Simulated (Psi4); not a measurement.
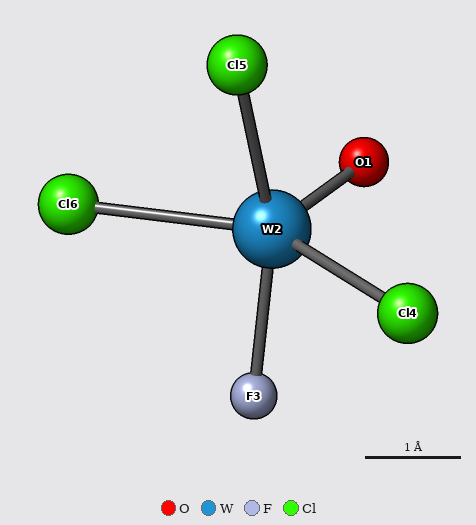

**Figure 1.** The input geometry (ball-and-stick view, seen at a tilt; atoms are numbered from 1 in the order of the input). Sticks mark near contacts. Bond lengths as drawn: Cl–W 2.28 Å, F–W 1.86 Å and O–W 1.67 Å.

WCl3OF: property calculation

The run: property calculation of WCl3OF. Method and program: PBE0/def2-TZVPP, RKS, dispersion D4, core potentials def2 (Psi4 1.11).

The geometry was optimised with PBE0/def2-TZVP.

### Input (cl3fow.dat)
```
memory 3.3 GB

molecule {
  0 1
  O     -3.35733657     0.06981215    -0.18501364
  W     -0.21850714    -0.06425447     0.07444387
  F      0.30537218    -1.80145702     3.08419177
  Cl     0.95139207    -3.76185890    -1.80802193
  Cl     1.08489744     1.99507269    -3.47878926
  Cl     0.91826139     3.42070664     2.34313756
  units au
  symmetry c1
}

set {
  basis def2-TZVPP
  scf_type df
  dft_radial_points 99
  dft_spherical_points 590
}

e, wfn = energy("pbe0-d4", return_wfn=True)
oeprop(wfn, "DIPOLE", "MULLIKEN_CHARGES", "LOWDIN_CHARGES", "WIBERG_LOWDIN_INDICES")
print_variables()
```

Run as:
```bash
psi4 cl3fow.dat cl3fow.out -n 2
```

### What the program printed
```
Psi4 1.11 release

   => Loading Basis Set <=

    Name: DEF2-TZVPP
    Role: ORBITAL
    Keyword: BASIS

    !!!  WARNING: ECP capability is in beta. Please check occupations closely.  !!!

   => PBE0-D4(BJ,EEQ)ATM: Empirical Dispersion <=

        a1 =       0.400856
        a2 =       5.029288
       alp =      16.000000
        s6 =       1.000000
        s8 =       1.200655
        s9 =       1.000000
        ga =       3.000000
        gc =       2.000000
        wf =       6.000000

         ---------------------------------------------------------
                                   SCF
                              RKS Reference
                        2 Threads,   3147 MiB Core
         ---------------------------------------------------------

  ==> Geometry <==

    Molecular point group: c1
    Full point group: C1

    Geometry (in Bohr), charge = 0, multiplicity = 1:

       Center              X                  Y                   Z               Mass
    ------------   -----------------  -----------------  -----------------  -----------------
         O           -3.404345671212     0.029954713626    -0.081239221901    15.994914619570
         W           -0.265516241212    -0.104111906374     0.178218288099   183.950930920000
         F            0.258363078788    -1.841314456374     3.187966188099    18.998403162730
         CL           0.904382968788    -3.801716336374    -1.704247511901    34.968852682000
         CL           1.037888338788     1.955215253626    -3.375014841901    34.968852682000
         CL           0.871252288788     3.380849203626     2.446911978099    34.968852682000

  Running in c1 symmetry.

  Rotational constants: A =      0.05460  B =      0.04078  C =      0.02961 [cm^-1]
  Rotational constants: A =   1636.80384  B =   1222.55304  C =    887.70710 [MHz]
  Nuclear repulsion =  528.299499810268799

  Charge       = 0
  Multiplicity = 1
  Electrons    = 82
  Nalpha       = 41
  Nbeta        = 41

  ==> Algorithm <==

  SCF Algorithm Type is DF.
  DIIS enabled.
  MOM disabled.
  Fractional occupation disabled.
  Guess Type is SAD.
  Energy threshold   = 1.00e-06
  Density threshold  = 1.00e-06
  Integral threshold = 1.00e-12

  ==> Primary Basis <==

  Basis Set: DEF2-TZVPP
    Blend: DEF2-TZVPP
    Number of shells: 80
    Number of basis functions: 244
    Number of Cartesian functions: 287
    Spherical Harmonics?: true
    Max angular momentum: 4

  Core potential: DEF2-TZVPP
    Number of shells: 4
    Number of ECP primitives: 10
    Number of ECP core electrons: 60
    Max angular momentum: 3

  ==> DFT Potential <==

   => LibXC <=

    Version 7.1.2

   => Composite Functional: PBE0-D4BJEEQATM <=

    PBE0-d4bjeeqatm Hyb-GGA Exchange-Correlation Functional

    Deriv               =              1
    GGA                 =           TRUE
    Meta                =          FALSE

    Exchange Hybrid     =           TRUE
    MP2 Hybrid          =          FALSE

   => Exchange Functionals <=

    0.7500   Perdew, Burke & Ernzerhof

   => Exact (HF) Exchange <=

    0.2500               HF

   => Correlation Functionals <=

    1.0000   Perdew, Burke & Ernzerhof

   => LibXC Density Thresholds  <==

    XC_HYB_GGA_XC_PBEH:  1.00E-15

   => Molecular Quadrature <=

    Radial Scheme          =       TREUTLER
    Pruning Scheme         =           NONE
    Nuclear Scheme         =       TREUTLER

    Blocking Scheme        =         OCTREE
    BS radius alpha        =              1
    Pruning alpha          =              1
    Radial Points          =             99
    Spherical Points       =            590
    Total Points           =         332768
    Total Blocks           =           2556
    Max Points             =            256
    Max Functions          =            210
    Weights Tolerance      =       1.00E-15

   => Loading Basis Set <=

    Name: (DEF2-TZVPP AUX)
    Role: JKFIT
    Keyword: DF_BASIS_SCF

  ==> Integral Setup <==

  DFHelper Memory: AOs need 0.326 GiB; user supplied 0.898 GiB.
  SCF_SUBTYPE=INCORE selected. In-core MEM_DF algorithm will be used.
  Using in-core AOs.

  ==> MemDFJK: Density-Fitted J/K Matrices <==

    J tasked:                   Yes
    K tasked:                   Yes
    wK tasked:                   No
    Memory [MiB]:               919
    Algorithm:                 Core
    Schwarz Cutoff:           1E-12
    Mask sparsity (%):      10.5953
    Fitting Condition:        1E-10

   => Auxiliary Basis Set <=

  Basis Set: (DEF2-TZVPP AUX)
    Blend: DEF2-UNIVERSAL-JKFIT
    Number of shells: 209
    Number of basis functions: 765
    Number of Cartesian functions: 992
    Spherical Harmonics?: true
    Max angular momentum: 6

  Cached 100.0% of DFT collocation blocks in 1.407 [GiB].

  Minimum eigenvalue in the overlap matrix is 1.4114587728E-03.
  Reciprocal condition number of the overlap matrix is 2.8119481465E-04.
    Using symmetric orthogonalization.

  ==> Pre-Iterations <==

  SCF Guess: Superposition of Atomic Densities via on-the-fly atomic UHF (no occupation information).

   -------------------------
    Irrep   Nso     Nmo
   -------------------------
     A        244     244
   -------------------------
    Total     244     244
   -------------------------

  ==> Iterations <==

                           Total Energy        Delta E     RMS |[F,P]|

   @DF-RKS iter SAD: -1621.45426387299881   -1.62145e+03   0.00000e+00
   @DF-RKS iter   1: -1621.76160412712670   -3.07340e-01   5.78881e-03 ADIIS/DIIS
   @DF-RKS iter   2: -1612.37084228282447    9.39076e+00   1.87118e-02 ADIIS/DIIS
   @DF-RKS iter   3: -1622.43730187546339   -1.00665e+01   2.08965e-03 ADIIS/DIIS
   @DF-RKS iter   4: -1622.43792472270229   -6.22847e-04   1.92370e-03 ADIIS/DIIS
   @DF-RKS iter   5: -1622.51250624401769   -7.45815e-02   3.28384e-04 ADIIS/DIIS
   @DF-RKS iter   6: -1622.51409520566676   -1.58896e-03   2.27290e-04 ADIIS/DIIS
   @DF-RKS iter   7: -1622.51510194533967   -1.00674e-03   9.20144e-05 DIIS
   @DF-RKS iter   8: -1622.51530485723219   -2.02912e-04   1.98692e-05 DIIS
   @DF-RKS iter   9: -1622.51531315750299   -8.30027e-06   3.86431e-06 DIIS
   @DF-RKS iter  10: -1622.51531353548671   -3.77984e-07   1.68452e-06 DIIS
   @DF-RKS iter  11: -1622.51531361559842   -8.01117e-08   5.23160e-07 DIIS
  Energy and wave function converged.

  ==> Post-Iterations <==

   Electrons on quadrature grid:
      Ntotal   =   82.0000010023 ; deviation = 1.002e-06

    Orbital Energies [Eh]
    ---------------------

    Doubly Occupied:

       1A   -101.732081     2A   -101.731373     3A   -101.731351
       4A    -24.798328     5A    -19.302031     6A     -9.559340
       7A     -9.558575     8A     -9.558553     9A     -7.289783
      10A     -7.289276    11A     -7.289253    12A     -7.286939
      13A     -7.286574    14A     -7.285929    15A     -7.285906
      16A     -7.285805    17A     -7.285782    18A     -3.170005
      19A     -1.818837    20A     -1.805213    21A     -1.798473
      22A     -1.225075    23A     -1.018464    24A     -0.878450
      25A     -0.862308    26A     -0.858603    27A     -0.543159
      28A     -0.518782    29A     -0.510806    30A     -0.486396
      31A     -0.485486    32A     -0.472917    33A     -0.441643
      34A     -0.427413    35A     -0.425745    36A     -0.387840
      37A     -0.386100    38A     -0.371004    39A     -0.370063
      40A     -0.360376    41A     -0.341994

    Virtual:

      42A     -0.173411    43A     -0.109998    44A     -0.101883
      45A     -0.064435    46A     -0.031328    47A      0.014473
      48A      0.104888    49A      0.108289    50A      0.108668
      51A      0.138300    52A      0.203425    53A      0.206807
      54A      0.215495    55A      0.229831    56A      0.240867
      57A      0.265965    58A      0.280155    59A      0.288211
      60A      0.300011    61A      0.306137    62A      0.328523
      63A      0.328540    64A      0.337148    65A      0.340745
      66A      0.345132    67A      0.356516    68A      0.364596
      69A      0.403619    70A      0.417650    71A      0.423891
      72A      0.429250    73A      0.444047    74A      0.484880
      75A      0.506192    76A      0.509564    77A      0.532969
      78A      0.550296    79A      0.583576    80A      0.597134
      81A      0.602837    82A      0.616536    83A      0.649173
      84A      0.673443    85A      0.689738    86A      0.692237
      87A      0.725289    88A      0.744924    89A      0.772919
      90A      0.784360    91A      0.805952    92A      0.826566
      93A      0.858902    94A      0.921561    95A      0.968349
      96A      0.978409    97A      0.994350    98A      1.014467
      99A      1.037491   100A      1.050474   101A      1.054097
     102A      1.091991   103A      1.217132   104A      1.239768
     105A      1.407045   106A      1.429799   107A      1.467843
     108A      1.525605   109A      1.611188   110A      1.619787
     111A      1.637770   112A      1.659688   113A      1.677132
     114A      1.705081   115A      1.707959   116A      1.726193
     117A      1.746917   118A      1.759552   119A      1.768256
     120A      1.781891   121A      1.791458   122A      1.801595
     123A      1.821154   124A      1.842960   125A      1.861020
     126A      1.870181   127A      1.877287   128A      1.888183
     129A      1.906245   130A      1.921070   131A      1.933759
     132A      1.938953   133A      2.005164   134A      2.021893
     135A      2.028280   136A      2.048422   137A      2.050871
     138A      2.054367   139A      2.061321   140A      2.062171
     141A      2.064471   142A      2.070555   143A      2.077657
     144A      2.101394   145A      2.125354   146A      2.138035
     147A      2.140923   148A      2.149331   149A      2.197992
     150A      2.209292   151A      2.214952   152A      2.227279
     153A      2.227815   154A      2.237175   155A      2.240528
     156A      2.258648   157A      2.300063   158A      2.306780
     159A      2.324168   160A      2.338022   161A      2.346677
     162A      2.380494   163A      2.406298   164A      2.408736
     165A      2.437121   166A      2.536640   167A      2.611527
     168A      2.614490   169A      2.653764   170A      2.746539
     171A      2.785900   172A      2.810468   173A      2.845609
     174A      2.882682   175A      2.914838   176A      2.988932
     177A      2.993883   178A      3.123238   179A      3.189730
     180A      3.265035   181A      3.445138   182A      3.462007
     183A      3.555143   184A      3.865687   185A      3.984938
     186A      4.440433   187A      5.078816   188A      5.080376
     189A      5.211445   190A      5.256817   191A      5.368459
     192A      5.378991   193A      5.469810   194A      6.264167
     195A      6.316644   196A      6.708997   197A      6.718461
     198A      6.741394   199A      6.853553   200A      6.856006
     201A      6.876434   202A      6.887720   203A      6.932080
     204A      6.973934   205A      6.993965   206A      8.035568
     207A      8.047848   208A      8.049551   209A      8.056698
     210A      8.059687   211A      8.073503   212A      8.145775
     213A      8.146605   214A      8.155244   215A      8.167688
     216A      8.172899   217A      8.182755   218A      8.202082
     219A      8.206266   220A      8.233596   221A      8.311188
     222A      8.330014   223A      8.632076   224A      8.633439
     225A      8.843497   226A     10.751871   227A     10.757290
     228A     10.759828   229A     10.777588   230A     10.785004
     231A     10.785150   232A     10.950725   233A     11.107316
     234A     11.292198   235A     24.970839   236A     25.004371
     237A     25.091740   238A     43.682179   239A     45.300226
     240A     45.721813   241A     45.874579   242A     57.031508
     243A     70.501665   244A    583.549209

    Final Occupation by Irrep:
              A
    DOCC [    41 ]
    NA   [    41 ]
    NB   [    41 ]

  @DF-RKS Final Energy: -1622.51531361559842

   => Energetics <=

    Nuclear Repulsion Energy =            528.2994998102687987
    One-Electron Energy =               -3315.2701603826017163
    Two-Electron Energy =                1248.3087619371133314
    DFT Exchange-Correlation Energy =     -83.8448999912732518
    Empirical Dispersion Energy =          -0.0085149891053604
    VV10 Nonlocal Energy =                  0.0000000000000000
    Total Energy =                      -1622.5153136155984157

Computation Completed

Properties will be evaluated at   0.000000,   0.000000,   0.000000 [a0]

Properties computed using the SCF density matrix

 Multipole Moments:

 ------------------------------------------------------------------------------------
     Multipole            Electronic (a.u.)      Nuclear  (a.u.)        Total (a.u.)
 ------------------------------------------------------------------------------------

 L = 1.  Multiply by 2.5417464519 to convert [e a0] to [Debye]
 Dipole X            :        -18.9633713           19.2031761            0.2398048
 Dipole Y            :         -8.2060715            8.2941590            0.0880874
 Dipole Z            :         14.0636194          -14.2131184           -0.1494990
 Magnitude           :                                                    0.2959995

 ------------------------------------------------------------------------------------

	total time  =         62 seconds =       1.03 minutes

Properties will be evaluated at   0.000000,   0.000000,   0.000000 [a0]
OEProp: No title given, name of density matrix used for the following properties is 'SCF density'

 Multipole Moments:

 ------------------------------------------------------------------------------------
     Multipole            Electronic (a.u.)      Nuclear  (a.u.)        Total (a.u.)
 ------------------------------------------------------------------------------------

 L = 1.  Multiply by 2.5417464519 to convert [e a0] to [Debye]
 Dipole X            :        -18.9633713           19.2031761            0.2398048
 Dipole Y            :         -8.2060715            8.2941590            0.0880874
 Dipole Z            :         14.0636194          -14.2131184           -0.1494990
 Magnitude           :                                                    0.2959995

 ------------------------------------------------------------------------------------
  Mulliken Charges: (a.u.)
   Center  Symbol    Alpha    Beta     Spin     Total
       1     O     4.12344  4.12344  0.00000 -0.24688
       2     W     6.47778  6.47778  0.00000  1.04445
       3     F     4.62765  4.62765  0.00000 -0.25530
       4    CL     8.59218  8.59218  0.00000 -0.18435
       5    CL     8.58678  8.58678  0.00000 -0.17357
       6    CL     8.59217  8.59217  0.00000 -0.18435

   Total alpha = 41.00000, Total beta = 41.00000, Total charge =  0.00000

  Lowdin Charges: (a.u.)
   Center  Symbol    Alpha    Beta     Spin     Total
       1     O     3.98613  3.98613  0.00000  0.02775
       2     W     7.35349  7.35349  0.00000 -0.70697
       3     F     4.52233  4.52233  0.00000 -0.04467
       4    CL     8.37917  8.37917  0.00000  0.24166
       5    CL     8.37972  8.37972  0.00000  0.24056
       6    CL     8.37916  8.37916  0.00000  0.24168

  Total alpha = 41.00000, Total beta = 41.00000, Total charge = -0.00000

  Wiberg Bond Indices using Orthogonal Lowdin Orbitals:

  Irrep: 1 Size: 6 x 6

                 1                   2                   3                   4                   5

    1     0.00000000000000     2.93603536406403     0.07505850324338     0.10007246255378     0.09831386663416
    2     2.93603536406403     0.00000000000000     1.59660796050791     1.83287095879091     1.84581207851203
    3     0.07505850324338     1.59660796050791     0.00000000000000     0.07074658609860     0.05578619589811
    4     0.10007246255378     1.83287095879091     0.07074658609860     0.00000000000000     0.09529073878895
    5     0.09831386663416     1.84581207851203     0.05578619589811     0.09529073878895     0.00000000000000
    6     0.10002154930482     1.83300706378935     0.07073621799858     0.07451925322481     0.09526882535878

                 6

    1     0.10002154930482
    2     1.83300706378935
    3     0.07073621799858
    4     0.07451925322481
    5     0.09526882535878
    6     0.00000000000000

  Atomic Valences:

 #  #
 Irrep: 1
      1:    3.309501745800175
      2:   10.044333425664231
      3:    1.868935463746573
      4:    2.173499999457040
      5:    2.190471705192033
      6:    2.173552909676340

  Variable Map:
  ----------------------------------------------------------------------------
  "CURRENT ENERGY"                                  =>   -1622.515313615598
  "CURRENT REFERENCE ENERGY"                        =>   -1622.515313615598
  "DD SOLVATION ENERGY"                             =>       0.000000000000
  "DFT FUNCTIONAL TOTAL ENERGY"                     =>   -1622.506798626493
  "DFT TOTAL ENERGY"                                =>   -1622.515313615598
  "DFT VV10 ENERGY"                                 =>       0.000000000000
  "DFT XC ENERGY"                                   =>     -83.844899991273
  "DISPERSION CORRECTION ENERGY"                    =>      -0.008514989105
  "GRID ELECTRONS ALPHA"                            =>      41.000000501174
  "GRID ELECTRONS BETA"                             =>      41.000000501174
  "GRID ELECTRONS TOTAL"                            =>      82.000001002347
  "NUCLEAR REPULSION ENERGY"                        =>     528.299499810269
  "ONE-ELECTRON ENERGY"                             =>   -3315.270160382602
  "PBE0-D4(BJ,EEQ)ATM DISPERSION CORRECTION ENERGY" =>      -0.008514989105
  "PCM POLARIZATION ENERGY"                         =>       0.000000000000
  "PE ENERGY"                                       =>       0.000000000000
  "SCF ITERATION ENERGY"                            =>   -1622.515313615598
  "SCF ITERATIONS"                                  =>      11.000000000000
  "SCF TOTAL ENERGY"                                =>   -1622.515313615598
  "TWO-ELECTRON ENERGY"                             =>    1248.308761937113
  "XC GRID RADIAL POINTS"                           =>      99.000000000000
  "XC GRID SPHERICAL POINTS"                        =>     590.000000000000
  "XC GRID TOTAL POINTS"                            =>  332768.000000000000

  Array Variable Map:
  ----------------------------------------------------------------------------
  "CURRENT DIPOLE"                                  =>       0.239804758620 ... -0.149499041507 1 by 3
  "DIPOLE"                                          =>       0.239804758620 ... -0.149499041507 1 by 3
  "SCF DIPOLE"                                      =>       0.239804758620 ... -0.149499041507 1 by 3
  "SCF TOTAL ENERGIES"                              =>   -1621.454263872999 ... -1622.515313615598 1 by 12

    Psi4 run time: 0:01:02.20
```

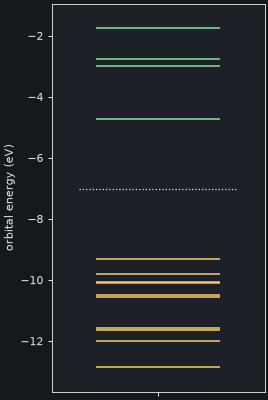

**Figure 2.** Orbital energies near the frontier; the dotted line parts filled from empty levels, and levels within 0.02 eV of each other stand side by side. Highest filled −9.31 eV, lowest empty −4.72 eV, 4.59 eV apart.

### Key numbers

| quantity | value |
| --- | --- |
| outcome | converged |
| total energy | −1622.515314 hartree |
| dispersion energy | −0.008515 hartree |
| basis functions | 244 |
| HOMO | −9.31 eV |
| LUMO | −4.72 eV |
| dipole moment | 0.75 D |
| hardware | 2 threads of Intel Xeon @ 2.50GHz (Skylake/Cascade Lake), 189 GiB of memory available, shared host |
| wall time | 65 s (CPU time 2.2 min) |
| peak memory | 2.1 GiB |
